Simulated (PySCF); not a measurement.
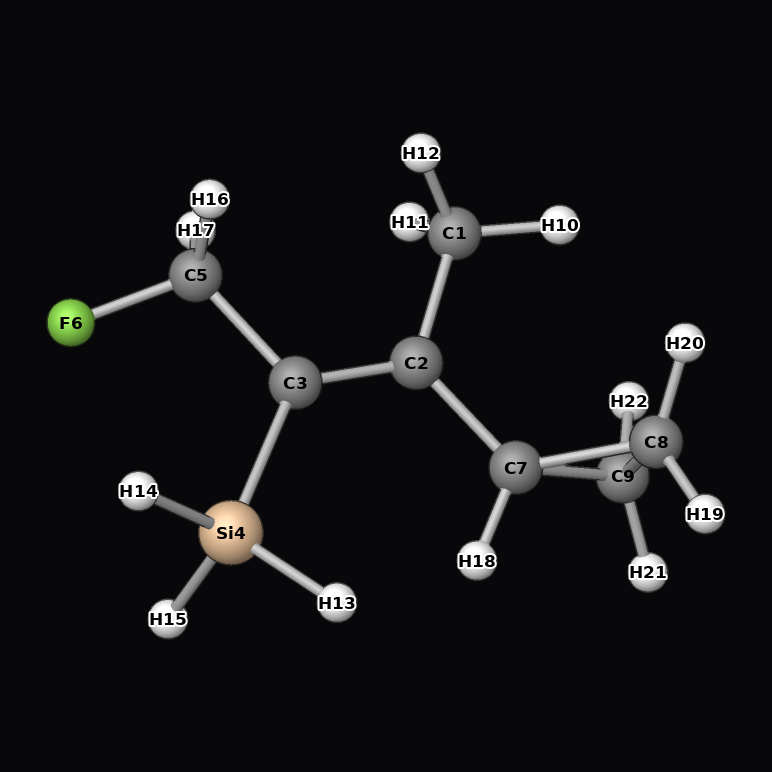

The questions are on isotropic NMR shieldings of the C atoms. Computed geometry: GFN2-xTB optimisation. No frequency run is at hand to confirm it as a minimum. Method: GIAO PBE0/pcSseg-1 NMR shielding, non-relativistic, gas phase (PySCF 2.14.0).

List the isotropic NMR shieldings of the C atoms.

| atom | σ (ppm) |
| --- | --- |
| C1 | 173.2 |
| C2 | 32.0 |
| C3 | 54.0 |
| C5 | 98.2 |
| C7 | 164.7 |
| C8 | 179.9 |
| C9 | 180.7 |

The geometry is semi-empirical. Around Si such bond lengths and angles can be off by a tenth of an ångström or more and by several degrees, and values that hang on the shape move with them.

Timing: the PBE0/pcSseg-1 NMR shielding run behind this (22 atoms in its input) took 1.8 min on one thread of Arm Neoverse N1, with a peak memory of 0.99 GiB. The host was shared with other jobs, which can slow a run.
